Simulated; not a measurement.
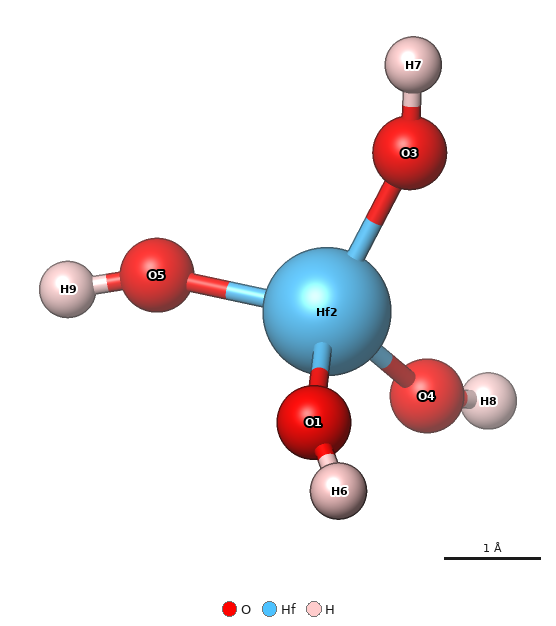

The starting structure (ball-and-stick view, seen at a tilt; atoms are numbered from 1 in the order of the input). Sticks mark near contacts. Bond lengths as drawn: Hf–O 1.93 Å and H–O 0.95 Å.

# Geometry relaxation, with input and output: HfH4O4 (charge +1) (part 1 of 2)

System: HfH4O4, charge +1, multiplicity 2.
Method: wB97X-V/def2-SVP, UKS, core potentials def2-SVP.

The geometry comes from this level: PBE0-D4/def2-TZVP. Figures and captions count atoms from 1; the log counts them from 0 in places.

### Input file
```yaml
crystal:
  periodic: [false, false, false]
  atoms:
    - {symbol: O, position_ang: [-0.465480, 0.093230, 1.875660]}
    - {symbol: Hf, position_ang: [-0.000030, -0.000030, -0.000040]}
    - {symbol: O, position_ang: [1.882280, 0.386640, -0.225910]}
    - {symbol: O, position_ang: [-0.373310, -1.778130, -0.665360]}
    - {symbol: O, position_ang: [-1.043620, 1.298150, -0.984570]}
    - {symbol: H, position_ang: [-0.650000, -0.255480, 2.740830]}
    - {symbol: H, position_ang: [2.637200, 0.928630, -0.427210]}
    - {symbol: H, position_ang: [-0.213580, -2.562040, -1.179310]}
    - {symbol: H, position_ang: [-1.773460, 1.889040, -1.134080]}
basis:
  gaussian: {orbitals: def2-SVP}
total_charge: 1
magnetization: {spin_polarized: true, initial_magnetization: 1}
hamiltonian: {xc: {name: wB97X-V}}
relax: {}
```

Machine: 1 thread of Arm Neoverse V2, 24 GiB of memory available, shared host.

Launched with:
```bash
dft run run.yaml --threads 1 --pin off --max-ram 3480MiB --events-out events.jsonl --progress --plain --runs-dir runs
```

### Log
```
The last accepted step is kept in runs//last_step.txt (removed where the run ends without a failure and the disk answers)
Functional definition: wB97X-V
  name "wB97X-V"
  parameter omega = 0.3/bohr
  parameter cx = 0.167
  parameter cx1 = 0.603
  parameter cx2 = 1.194
  parameter css0 = 0.556
  parameter css1 = -0.257
  parameter cos0 = 1.219
  parameter cos1 = -1.850
  parameter b = 6.0
  parameter c = 0.01
  exchange = spin_sum(e_x_unif_sr(omega)*poly(b97_u_x, 1 - cx, cx1, cx2)) + cx*exact_x_sr(omega) + exact_x_lr(omega)
  correlation = spin_sum(e_c_pw_same_spin*poly(b97_u_same, css0, css1))
      + integral(e_c_pw_opposite_spin*poly(b97_u_opposite, cos0, cos1)) + vv10(b, c)
1113 factors; integrals over basis functions are off by at most 2.2e-4 eV
293 factors; integrals over basis functions are off by at most 4.2e-6 eV
mean field evaluation 1: about -9528.6763 eV, gradient 7.0e1 eV
mean field evaluation 2: about -9522.8898 eV, gradient 8.2e1 eV
mean field evaluation 4: about -9546.0056 eV, gradient 5.2e0 eV
mean field evaluation 8: about -9546.1280 eV, gradient 1.0e-1 eV
mean field evaluation 16: about -9546.1296 eV, gradient 6.9e-3 eV
mean field evaluation 32: about -9546.1425 eV, gradient 9.8e-4 eV
mean field evaluation 64: about -9546.0985 eV, gradient 2.7e0 eV
mean field -9546.14247288 eV, -350.8142652706 hartree, gradient 1.0e-7 eV, S^2 0.773107; 6 other end points of the search recorded, 0 dependent functions left out
the calculation of the forces begins
reference -9546.14246920 eV, -350.8142651352 hartree; 24, 23 occupied and 84, 85 virtual orbitals, 1113 factors
relax step   1: F+E_penalty+E_count = -9546.14247288 eV  Δ(F+E_penalty+E_count) = +0.000e0 eV  max|allowed force component| = 2.616e0 eV/Å  Δτ_max = 0.0000 Å  (371 SCF iters, accepted)
these checks for a lower state are left out or cut short: starts, cluster_reference, orbital_swaps, neighbouring_geometries, increment
1113 factors; integrals over basis functions are off by at most 2.5e-4 eV
293 factors; integrals over basis functions are off by at most 3.8e-6 eV
mean field -9546.48731559 eV, -350.8269380065 hartree, gradient 1.1e-5 eV, S^2 0.778190; 0 other end points of the search recorded, 0 dependent functions left out
[... from here on the field's lines of each further geometry are left out, up to the last ...]
relax step   2: F+E_penalty+E_count = -9546.48731559 eV  Δ(F+E_penalty+E_count) = -3.448e-1 eV  max|allowed force component| = 9.847e-1 eV/Å  Δτ_max = 0.1153 Å  (77 SCF iters, accepted)
relax step   3: F+E_penalty+E_count = -9546.59469516 eV  Δ(F+E_penalty+E_count) = -1.074e-1 eV  max|allowed force component| = 1.608e0 eV/Å  Δτ_max = 0.1953 Å  (62 SCF iters, accepted)
relax step   4: F+E_penalty+E_count = -9546.76035537 eV  Δ(F+E_penalty+E_count) = -1.657e-1 eV  max|allowed force component| = 7.131e-1 eV/Å  Δτ_max = 0.1908 Å  (60 SCF iters, accepted)
relax step   5: F+E_penalty+E_count = -9546.87483109 eV  Δ(F+E_penalty+E_count) = -1.145e-1 eV  max|allowed force component| = 7.075e-1 eV/Å  Δτ_max = 0.1950 Å  (48 SCF iters, accepted)
relax step   6: F+E_penalty+E_count = -9546.95455693 eV  Δ(F+E_penalty+E_count) = -7.973e-2 eV  max|allowed force component| = 6.841e-1 eV/Å  Δτ_max = 0.1950 Å  (61 SCF iters, accepted)
relax step   7: F+E_penalty+E_count = -9546.98205257 eV  Δ(F+E_penalty+E_count) = -2.750e-2 eV  max|allowed force component| = 6.818e-1 eV/Å  Δτ_max = 0.1682 Å  (46 SCF iters, accepted)
relax step   8: F+E_penalty+E_count = -9546.99384063 eV  Δ(F+E_penalty+E_count) = -1.179e-2 eV  max|allowed force component| = 2.893e-1 eV/Å  Δτ_max = 0.0198 Å  (64 SCF iters, accepted)
relax step   9: F+E_penalty+E_count = -9546.99965829 eV  Δ(F+E_penalty+E_count) = -5.818e-3 eV  max|allowed force component| = 6.160e-2 eV/Å  Δτ_max = 0.0394 Å  (62 SCF iters, accepted)
relax step  10: F+E_penalty+E_count = -9547.00234125 eV  Δ(F+E_penalty+E_count) = -2.683e-3 eV  max|allowed force component| = 5.194e-2 eV/Å  Δτ_max = 0.0356 Å  (61 SCF iters, accepted)
relax step  11: F+E_penalty+E_count = -9547.00114848 eV  Δ(F+E_penalty+E_count) = +1.193e-3 eV  max|allowed force component| = 2.964e-1 eV/Å  Δτ_max = 0.0189 Å  (46 SCF iters, rejected (line search))
relax step  12: F+E_penalty+E_count = -9547.00323491 eV  Δ(F+E_penalty+E_count) = -8.937e-4 eV  max|allowed force component| = 1.621e-2 eV/Å  Δτ_max = 0.0092 Å  (46 SCF iters, accepted)
relax step  13: F+E_penalty+E_count = -9547.00326800 eV  Δ(F+E_penalty+E_count) = -3.310e-5 eV  max|allowed force component| = 1.595e-2 eV/Å  Δτ_max = 0.0008 Å  (34 SCF iters, accepted)
relax step  14: F+E_penalty+E_count = -9547.00423355 eV  Δ(F+E_penalty+E_count) = -9.655e-4 eV  max|allowed force component| = 2.066e-2 eV/Å  Δτ_max = 0.0469 Å  (45 SCF iters, accepted)
relax step  15: F+E_penalty+E_count = -9547.00451249 eV  Δ(F+E_penalty+E_count) = -2.789e-4 eV  max|allowed force component| = 3.854e-2 eV/Å  Δτ_max = 0.0127 Å  (47 SCF iters, accepted)
the calculation of the forces begins
reference -9547.00455874 eV, -350.8459463414 hartree; 24, 23 occupied and 84, 85 virtual orbitals, 1114 factors
relax step  16: F+E_penalty+E_count = -9547.00456243 eV  Δ(F+E_penalty+E_count) = -4.994e-5 eV  max|allowed force component| = 8.411e-3 eV/Å  Δτ_max = 0.0067 Å  (46 SCF iters, accepted)
1114 factors; integrals over basis functions are off by at most 3.0e-4 eV
293 factors; integrals over basis functions are off by at most 4.6e-6 eV
mean field evaluation 192: about -9546.9450 eV, gradient 3.0e0 eV
```

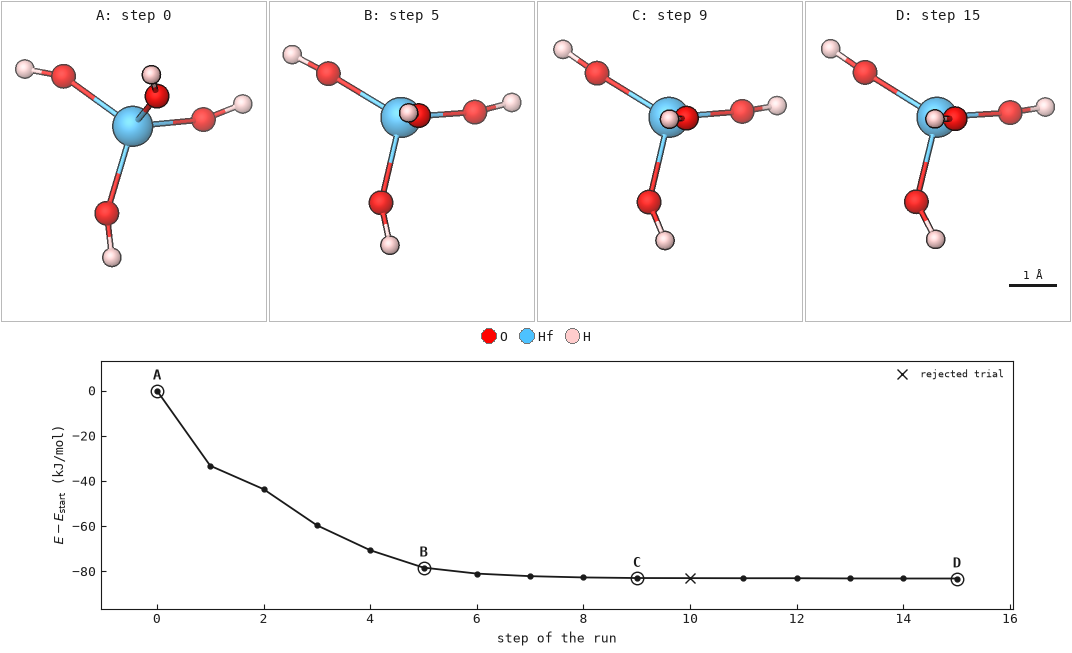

Frames of the relaxation (ball-and-stick view, seen at a tilt) above the curves, on which the letters mark them (the first geometry is step 0 here and step 1 in the log).

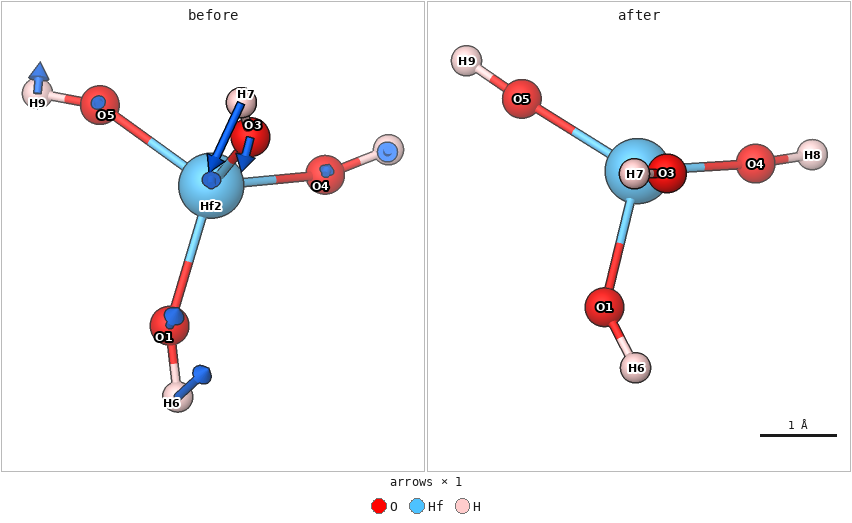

Before (left) and after (right) the relaxation, at one scale (ball-and-stick view, seen at a tilt). The blue arrows give the displacements, at true length. The energy falls by 83.2 kJ/mol in 15 geometry steps. Largest force component: 2.6 eV/Å at the start, 0.0084 eV/Å at the end. The line search rejected the trial step at point 10 (counted from 0) and went back. The largest moves after the best rigid fit, 1.04 Å, are those of H6 and H7. Largest moves by element: H 1.04 Å, O 0.50 Å, Hf 0.35 Å. Distances before and after: Hf2–O3 1.935 → 2.033 Å, Hf2–O4 1.935 → 1.891 Å, O1–H6 0.951 → 0.973 Å, O4–H8 0.951 → 0.963 Å. Among the angles that change: O1–Hf2–O3 109.7° → 67.9°, Hf2–O5–H9 155.6° → 174.2°, Hf2–O3–H7 155.6° → 142.7°. (Atoms are counted from 1 in the order of the input.)

```
mean field -9547.00456243 eV, -350.8459464772 hartree, gradient 2.7e-5 eV, S^2 0.765356; 3 other end points of the search recorded, 0 dependent functions left out
the calculation of the forces begins
reference -9547.00455874 eV, -350.8459463414 hartree; 24, 23 occupied and 84, 85 virtual orbitals, 1114 factors
Total energy: -9547.00455874 eV, -350.8459463414 hartree
Atom 0 at    -0.000977     0.208786     1.736858 Å, force     0.002398    -0.001441    -0.003308 eV/Å
Atom 1 at    -0.225582    -0.076276    -0.263345 Å, force    -0.003545    -0.002009    -0.004207 eV/Å
Atom 2 at     1.694737     0.365186     0.235269 Å, force    -0.003915     0.001147     0.001560 eV/Å
Atom 3 at    -0.454178    -1.856093    -0.859881 Å, force    -0.000332     0.008411     0.002606 eV/Å
Atom 4 at    -1.233326     1.284727    -1.104717 Å, force     0.004544    -0.006434     0.002409 eV/Å
Atom 5 at     0.367187    -0.199650     2.540114 Å, force    -0.000265     0.000005    -0.000042 eV/Å
Atom 6 at     2.270629     1.092327     0.530484 Å, force     0.000037    -0.000164    -0.000295 eV/Å
Atom 7 at    -0.623763    -2.725903    -1.236126 Å, force     0.000083     0.001951     0.000556 eV/Å
Atom 8 at    -1.794727     1.906905    -1.578646 Å, force     0.000994    -0.001467     0.000720 eV/Å
Dipole moment:     0.193853     0.065360     0.225617 e Å
```

### Trajectory as extended XYZ (Å, eV, eV/Å), 16 frames, from step=1 to step=16
```
9
Properties=species:S:1:pos:R:3:forces:R:3 step=1 energy=-9546.14247
O    -0.4655    0.0932    1.8757    0.1674   0.3623   0.5159
Hf    0.0000    0.0000    0.0000   -2.2467  -0.7564  -2.6160
O     1.8823    0.3866   -0.2259    0.5539  -0.1188   0.3244
O    -0.3733   -1.7781   -0.6654    0.3871   1.3002   0.6791
O    -1.0436    1.2981   -0.9846    0.9248  -0.8592   0.8475
H    -0.6500   -0.2555    2.7408   -0.2793  -0.3217   1.1766
H     2.6372    0.9286   -0.4272    1.0733   0.5907  -0.2516
H    -0.2136   -2.5620   -1.1793   -0.0763  -0.6935  -0.3488
H    -1.7735    1.8890   -1.1341   -0.5042   0.4965  -0.3270
9
Properties=species:S:1:pos:R:3:forces:R:3 step=2 energy=-9546.48732
O    -0.4188    0.0754    1.8850    0.3821   0.1128   0.1229
Hf   -0.0735   -0.0247   -0.0855   -0.8447  -0.2911  -0.9848
O     1.8772    0.4185   -0.1866    0.0736   0.0422   0.4077
O    -0.3853   -1.8098   -0.6844    0.3731   0.4825   0.0077
O    -1.0680    1.3176   -1.0079    0.0664  -0.3298   0.5051
H    -0.5638   -0.2496    2.7877   -0.0491  -0.0246   0.1716
H     2.6666    0.9616   -0.3396    0.1643   0.0635  -0.0371
H    -0.2511   -2.6246   -1.1790   -0.2203  -0.1011   0.0432
H    -1.7833    1.9356   -1.1896    0.0546   0.0457  -0.2363
```

Timing: the run behind this (9 atoms in its input) needed 10 min on one thread of Arm Neoverse V2. The machine was shared, and the program was a development build.
